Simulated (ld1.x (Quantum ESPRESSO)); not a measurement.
# Pseudopotential generation for As: TM, PBE

Task: generate the file, and judge it by its errors in other configurations, its logarithmic derivatives, its ghosts and its cutoff.

The numbers are computed with ld1.x (Quantum ESPRESSO) 7.5 (PBE, scalar-relativistic, spin-unpolarised reference atom).

## 1. The design

The settings as typed:

```
element                 : arsenic (As, Z = 33)
type                    : norm-conserving Troullier–Martins (Kleinman–Bylander form)
frozen core             : [Ar] 3d10
valence charge          : 5
reference configuration : 4s2 4p2 (charge +1)
partial waves           : 4p (bound): rc 1.80 bohr; 4d channel at 0.15 Ry: rc 1.75 bohr; 4s (bound): rc 1.65 bohr
local potential         : the s channel
core correction         : not asked for
```

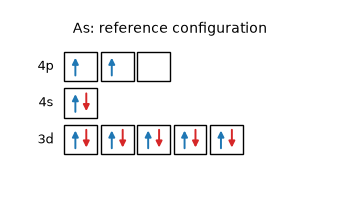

The outer shells as boxes. The arrows follow Hund's rule for the drawing; the calculation itself is spin-unpolarised.

The nodes and maxima of the atom's own shells, from an earlier all-electron run, set the scale for the radii.

All-electron outer shells of the reference configuration (PBE, scalar-relativistic, ld1.x):

| shell | level (eV) | outermost node (bohr) | outermost maximum (bohr) |
| --- | --- | --- | --- |
| 3d | -50.40 | – | 0.47 |
| 4s | -23.36 | 0.73 | 1.59 |
| 4p | -13.34 | 0.78 | 1.90 |
| 4d | -3.28 | 0.95 | 3.82 |

## 2. The generation run

File As.in:

```
 &input
   title='As', zed=33., rel=1, dft='PBE', iswitch=3,
   config='[Ar] 3d10 4s2 4p2 4d-2',
   nld=3, rlderiv=1.95, eminld=-4.0, emaxld=5.0, deld=0.02
 /
 &inputp
   pseudotype=2, tm=.true., lloc=0,
   nlcc=.false.,
   file_pseudopw='As.UPF', file_wfcaegen='ae.wfc', file_wfcncgen='nc.wfc', file_beta='beta', file_chi='chi'
 /
3
4P  2  1   2.00   0.00  1.80  1.80  0.0
4D  3  2  -2.00   0.15  1.75  1.75  0.0
4S  1  0   2.00   0.00  1.65  1.65  0.0
 &test
   configts(1)='4s2 4p2'
 /
```

Launch:

```console
ld1.x < As.in > As.out
```

Output in As.out (without the banner and most projector matrices):

```text
     Program LD1 v.7.5
     --------------------------- All-electron run ----------------------------

     As
     scalar relativistic calculation

     atomic number is 33.00
     dft =PBE   lsd =0 sic =0 latt =0  beta=0.20 tr2=1.0E-14
     Exchange-correlation= PBE
                           (   1   4   3   4   0   0   0)
     mesh =1209 r(mesh) =  99.83237 a.u. xmin = -7.00 dx = 0.01250
     1 Ry =  13.60569312 eV, c = 137.03599908

     n l     nl                  e(Ry)          e(Ha)          e(eV)
     1 0     1S 1( 2.00)      -862.0959      -431.0479    -11729.4121
     2 0     2S 1( 2.00)      -109.9955       -54.9977     -1496.5648
     2 1     2P 1( 6.00)       -96.5381       -48.2690     -1313.4676
     3 0     3S 1( 2.00)       -14.7055        -7.3527      -200.0783
     3 1     3P 1( 6.00)       -10.5433        -5.2717      -143.4494
     3 2     3D 1(10.00)        -3.7043        -1.8521       -50.3991
     4 0     4S 1( 2.00)        -1.7166        -0.8583       -23.3551
     4 1     4P 1( 2.00)        -0.9804        -0.4902       -13.3395

     final scf error:  8.2E-15 reached in  36 iterations

     Etot =   -4520.944389 Ry,   -2260.472195 Ha,  -61510.581986 eV

     Ekin =    4608.048534 Ry,    2304.024267 Ha,   62695.694245 eV
     Encl =  -10874.869791 Ry,   -5437.434895 Ha, -147960.141122 eV
     Eh   =    1912.576711 Ry,     956.288355 Ha,   26021.931798 eV
     Exc  =    -166.699843 Ry,     -83.349921 Ha,   -2268.066907 eV

     normalization and overlap integrals

     s(1S/1S) =  1.000000  <r> =   0.0455  <r2> =    0.0028  r(max) =   0.0296
     s(2S/2S) =  1.000000  <r> =   0.2028  <r2> =    0.0485  r(max) =   0.1701
     s(2P/2P) =  1.000000  <r> =   0.1772  <r2> =    0.0385  r(max) =   0.1358
     s(3S/3S) =  1.000000  <r> =   0.5982  <r2> =    0.4125  r(max) =   0.5239
     s(3P/3P) =  1.000000  <r> =   0.6171  <r2> =    0.4475  r(max) =   0.5239
     s(3D/3D) =  1.000000  <r> =   0.6773  <r2> =    0.5797  r(max) =   0.4740
     s(4S/4S) =  1.000000  <r> =   1.8749  <r2> =    4.0210  r(max) =   1.5936
     s(4P/4P) =  1.000000  <r> =   2.3132  <r2> =    6.2065  r(max) =   1.8984

     ------------------------ End of All-electron run ------------------------

     --------------------- Generating NC pseudopotential ---------------------

      Generating local pot.: lloc=0, matching radius rcloc =   1.6500

      Wfc   4P  rcut= 1.783  Using Troullier-Martins method

      Wfc   4D  rcut= 1.739  Using Troullier-Martins method

     ------------------- End of pseudopotential generation -------------------

     [... the all-electron block is printed once more ...]


     Computing logarithmic derivative in   1.95866
     Computing logarithmic derivative in   1.95866
     Computing the partial wave expansion
       no projector for channel:   0
     R is outside the sphere for l=    1 j= 0.00
     R is outside the sphere for l=    2 j= 0.00

     ---------------------- Testing the pseudopotential ----------------------

     As
     scalar relativistic calculation

     atomic number is 33.00   valence charge is  5.00
     dft =PBE   lsd =0 sic =0 latt =0  beta=0.20 tr2=1.0E-14
     mesh =1209 r(mesh) =  99.83237 xmin = -7.00 dx = 0.01250

     n l     nl             e AE (Ry)        e PS (Ry)    De AE-PS (Ry)
     1 0     4S   1( 2.00)       -1.71657       -1.71658        0.00001
     2 1     4P   1( 2.00)       -0.98044       -0.98044        0.00000

     eps = 9.2E-15  iter = 13

     Etot =   -4520.944389 Ry,   -2260.472195 Ha,  -61510.581986 eV
     Etotps =   -11.614859 Ry,      -5.807429 Ha,    -158.028204 eV

     Ekin =       3.652171 Ry,       1.826085 Ha,      49.690314 eV
     Encl =     -19.872590 Ry,      -9.936295 Ha,    -270.380363 eV
     Ehrt =       6.892417 Ry,       3.446209 Ha,      93.776111 eV
     Ecxc =      -2.317611 Ry,      -1.158806 Ha,     -31.532704 eV
     Epseu=       0.030755 Ry,       0.015377 Ha,       0.418437 eV

     ---------------------- End of pseudopotential test ----------------------
```

Wall time 1.1 s (1 thread of Neoverse-V2, shared host). (Generation and the later configuration tests together.)

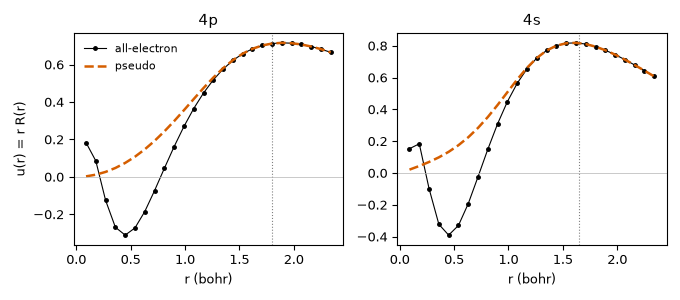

Bound waves of the atom and their pseudo partners (4p, 4s), with the matching radii dotted. The curves join 26 sampled radii, too few to resolve the innermost nodes.

## 3. Transferability test

File As.test.in:

```
 &input
   title='As', zed=33., rel=1, dft='PBE', iswitch=2,
   config='[Ar] 3d10 4s2 4p2 4d-2'
 /
 &test
   file_pseudo='As.UPF', nconf=8,
   configts(1)='4s2 4p2',
   configts(2)='4s2 4p3',
   configts(3)='4s2 4p1',
   configts(4)='4s2 4p0',
   configts(5)='4s1 4p4',
   configts(6)='4s2 4p3.3',
   configts(7)='4s1 4p3',
   configts(8)='4s0 4p5'
 /
```

Launch:

```console
ld1.x < As.test.in > As.test.out
```

As.test.out, the pseudopotential blocks:

```text
     ---------------------- Testing the pseudopotential ----------------------

     As
     scalar relativistic calculation

     atomic number is 33.00   valence charge is  5.00
     dft =PBE   lsd =0 sic =0 latt =0  beta=0.20 tr2=1.0E-14
     mesh =1209 r(mesh) =  99.83237 xmin = -7.00 dx = 0.01250

     n l     nl             e AE (Ry)        e PS (Ry)    De AE-PS (Ry)
     1 0     4S   1( 2.00)       -1.71657       -1.71658        0.00001
     2 1     4P   1( 2.00)       -0.98044       -0.98044        0.00000

     eps = 9.4E-15  iter = 13

     Etot =   -4520.944389 Ry,   -2260.472195 Ha,  -61510.581986 eV
     Etotps =   -11.614859 Ry,      -5.807429 Ha,    -158.028204 eV

     Ekin =       3.652171 Ry,       1.826085 Ha,      49.690314 eV
     Encl =     -19.872590 Ry,      -9.936295 Ha,    -270.380363 eV
     Ehrt =       6.892417 Ry,       3.446209 Ha,      93.776111 eV
     Ecxc =      -2.317611 Ry,      -1.158806 Ha,     -31.532704 eV
     Epseu=       0.030755 Ry,       0.015377 Ha,       0.418437 eV

     ---------------------- End of pseudopotential test ----------------------

     ---------------------- Testing the pseudopotential ----------------------

     As
     [...]
     n l     nl             e AE (Ry)        e PS (Ry)    De AE-PS (Ry)
     1 0     4S   1( 2.00)       -1.06528       -1.06489       -0.00040
     2 1     4P   1( 3.00)       -0.38182       -0.38157       -0.00024

     eps = 3.2E-15  iter = 20

     Etot =   -4521.616832 Ry,   -2260.808416 Ha,  -61519.731037 eV
     Etotps =   -12.287211 Ry,      -6.143605 Ha,    -167.176016 eV
     dEtot_ae =      -0.672443 Ry
     dEtot_ps =      -0.672352 Ry,   Delta E=      -0.000091 Ry

     [...]
     ---------------------- End of pseudopotential test ----------------------

     ---------------------- Testing the pseudopotential ----------------------

     As
     [...]
     n l     nl             e AE (Ry)        e PS (Ry)    De AE-PS (Ry)
     1 0     4S   1( 2.00)       -2.45831       -2.45908        0.00077
     2 1     4P   1( 1.00)       -1.66610       -1.66665        0.00055

     eps = 4.5E-16  iter = 10

     Etot =   -4519.627442 Ry,   -2259.813721 Ha,  -61492.664003 eV
     Etotps =   -10.297391 Ry,      -5.148696 Ha,    -140.103146 eV
     dEtot_ae =       1.316947 Ry
     dEtot_ps =       1.317468 Ry,   Delta E=      -0.000520 Ry

     [...]
     ---------------------- End of pseudopotential test ----------------------

     ---------------------- Testing the pseudopotential ----------------------

     As
     [...]
     n l     nl             e AE (Ry)        e PS (Ry)    De AE-PS (Ry)
     1 0     4S   1( 2.00)       -3.26556       -3.26354       -0.00202
     2 1     4P   1( 0.00)       -2.41608       -2.41316       -0.00292

     eps = 1.1E-15  iter = 11

     Etot =   -4517.591313 Ry,   -2258.795657 Ha,  -61464.961066 eV
     Etotps =    -8.261381 Ry,      -4.130690 Ha,    -112.401810 eV
     dEtot_ae =       3.353076 Ry
     dEtot_ps =       3.353478 Ry,   Delta E=      -0.000402 Ry

     [...]
     ---------------------- End of pseudopotential test ----------------------

     ---------------------- Testing the pseudopotential ----------------------

     As
     [...]
     n l     nl             e AE (Ry)        e PS (Ry)    De AE-PS (Ry)
     1 0     4S   1( 1.00)       -1.12970       -1.12852       -0.00118
     2 1     4P   1( 4.00)       -0.42908       -0.42885       -0.00023

     eps = 5.6E-15  iter = 20

     Etot =   -4520.924689 Ry,   -2260.462344 Ha,  -61510.313946 eV
     Etotps =   -11.595545 Ry,      -5.797773 Ha,    -157.765430 eV
     dEtot_ae =       0.019701 Ry
     dEtot_ps =       0.019314 Ry,   Delta E=       0.000387 Ry

     [...]
     ---------------------- End of pseudopotential test ----------------------

     ---------------------- Testing the pseudopotential ----------------------

     As
     [...]
     n l     nl             e AE (Ry)        e PS (Ry)    De AE-PS (Ry)
     1 0     4S   1( 2.00)       -0.89417       -0.89380       -0.00036
     2 1     4P   1( 3.30)       -0.22500       -0.22482       -0.00017

     eps = 2.2E-15  iter = 20

     Etot =   -4521.707525 Ry,   -2260.853762 Ha,  -61520.964971 eV
     Etotps =   -12.377852 Ry,      -6.188926 Ha,    -168.409251 eV
     dEtot_ae =      -0.763135 Ry
     dEtot_ps =      -0.762993 Ry,   Delta E=      -0.000143 Ry

     [...]
     ---------------------- End of pseudopotential test ----------------------

     ---------------------- Testing the pseudopotential ----------------------

     As
     [...]
     n l     nl             e AE (Ry)        e PS (Ry)    De AE-PS (Ry)
     1 0     4S   1( 1.00)       -1.78309       -1.78176       -0.00133
     2 1     4P   1( 3.00)       -1.03360       -1.03348       -0.00013

     eps = 8.5E-15  iter = 14

     Etot =   -4520.201533 Ry,   -2260.100767 Ha,  -61500.474919 eV
     Etotps =   -10.872535 Ry,      -5.436267 Ha,    -147.928369 eV
     dEtot_ae =       0.742856 Ry
     dEtot_ps =       0.742324 Ry,   Delta E=       0.000532 Ry

     [...]
     ---------------------- End of pseudopotential test ----------------------

     ---------------------- Testing the pseudopotential ----------------------

     As
     [...]
     n l     nl             e AE (Ry)        e PS (Ry)    De AE-PS (Ry)
     1 0     4S   1( 0.00)       -1.18898       -1.18659       -0.00239
     2 1     4P   1( 5.00)       -0.47285       -0.47238       -0.00047

     eps = 5.8E-16  iter =  9

     Etot =   -4520.216237 Ry,   -2260.108119 Ha,  -61500.674977 eV
     Etotps =   -10.888453 Ry,      -5.444227 Ha,    -148.144950 eV
     dEtot_ae =       0.728152 Ry
     dEtot_ps =       0.726406 Ry,   Delta E=       0.001746 Ry

     [...]
     ---------------------- End of pseudopotential test ----------------------
```

Energies count from the reference configuration 4s2 4p2; the error is all-electron less pseudo.

```csv
valence configuration,charge,ΔE all-electron (eV),error AE − PS (meV)
4s2 4p3,0,-9.149,-1.2
4s2 4p1,+2,17.918,-7.1
4s2 4p0,+3,45.621,-5.5
4s1 4p4,0,0.268,+5.3
4s2 4p3.3,-0.3,-10.383,-1.9
4s1 4p3,+1,10.107,+7.2
4s0 4p5,0,9.907,+24
```

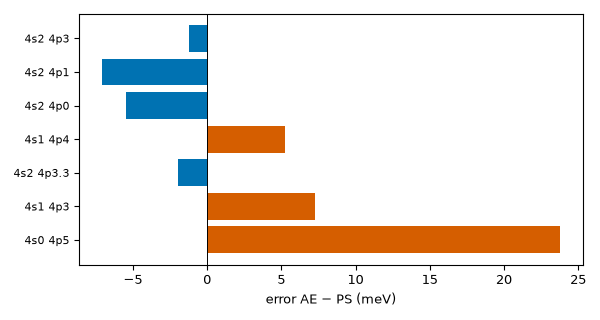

Error of the potential in each test configuration.

## 4. Does it scatter like the atom?

Taken from the files of the generation run. The phase is arctan(r·u′/u) with u = r·R, unwrapped, with energies in Ry. A pole is an energy at which the radial function vanishes at the test radius. The pseudo phase is shifted by a multiple of π to meet the all-electron one at the reference energy. Levels narrower than the energy grid can be missing from the poles. The last column is the largest difference on the grid between −1 and +1 Ry.

```tsv
channel	radius (bohr)	reference (Ry)	poles AE	poles PS	window around the reference with phases within 0.05 rad (Ry)	largest difference near zero (rad)
s	1.96	-1.72	1.01	0.92	below 3.7	0.007
p	1.96	-0.98	2.63	2.69	the whole range	0.001
d	1.96	0.15	-3.62	none	above -3.1	0.006
```

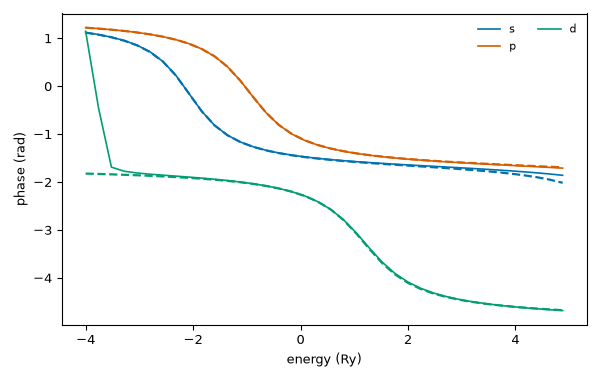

Phases by channel: all-electron solid, pseudo dashed.

## 5. Cutoff and ghost test in a Bessel basis

This step uses the generator's waves and projectors in a separate script. Basis: spherical Bessel functions vanishing at 20 bohr, q² up to the cutoff; potential fixed at the reference.

All-electron valence levels (Ry): 4p -0.9804, 4s -1.7166. The lowest levels of each channel (Ry) by cutoff; the last column sums, over occupied levels, occupation times the distance from the level at 400 Ry. A positive value at high cutoff is not a bound level.

```
cutoff (Ry)     p #1      d #1     s #1     f #1  Σ f·Δε (mRy)
          8  -0.9606   -0.2658  -1.6176  -0.0527         237.6
         15  -0.9749   -0.2672  -1.7028  -0.0528          38.6
         21  -0.9794   -0.2820  -1.7087  -0.0528          17.8
         35  -0.9802   -7.7706  -1.7135  -0.0528           6.7
         45  -0.9804  -13.9072  -1.7160  -0.0528           1.3
         50  -0.9804  -15.2667  -1.7163  -0.0528           0.6
         60  -0.9804  -15.7095  -1.7163  -0.0528           0.6
        400  -0.9804  -15.7773  -1.7166  -0.0528           0.0
```

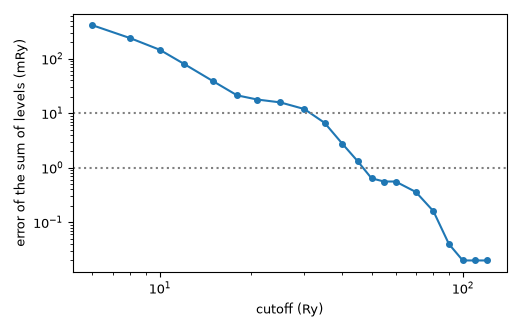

Occupation-weighted error of the valence levels against the cutoff; the dotted lines mark 10 and 1 mRy.

The sum stays within 10 mRy from 35 Ry and within 1 mRy from 50 Ry. The sum leaves out empty levels, which can need more. Ghost test: ghost state, bound below the all-electron valence or empty levels of the same l: d at -214.7 eV.

## 6. What came out

```
                                                quantity                 value
               cutoffs for 10 and 1 mRy, occupied levels       35 Ry and 50 Ry
                                            bound ghosts       d at -214.66 eV
                            largest test error (AE − PS)  +24 meV, for 4s0 4p5
largest phase difference near zero energy, channels read             0.007 rad
```

In words: A bound ghost (d) makes it unfit for use: electrons can fall into a state that the atom doesn't have. By total energies transferability is good: the largest error is 24 meV on 9.9 eV, for 4s0 4p5. Atomic tests can pass in spite of a ghost, since they solve only for the levels asked. By its cutoff, 35 Ry for the looser tolerance, it is soft on the atom at that tolerance. The slowest occupied level is 4s: taken alone it needs 45 Ry to come within 1 mRy, against 25 Ry for 4p. Near zero energy the phases of the channels with partial waves agree within 0.007 rad. These are tests on the free atom; a crystal test is still owed.
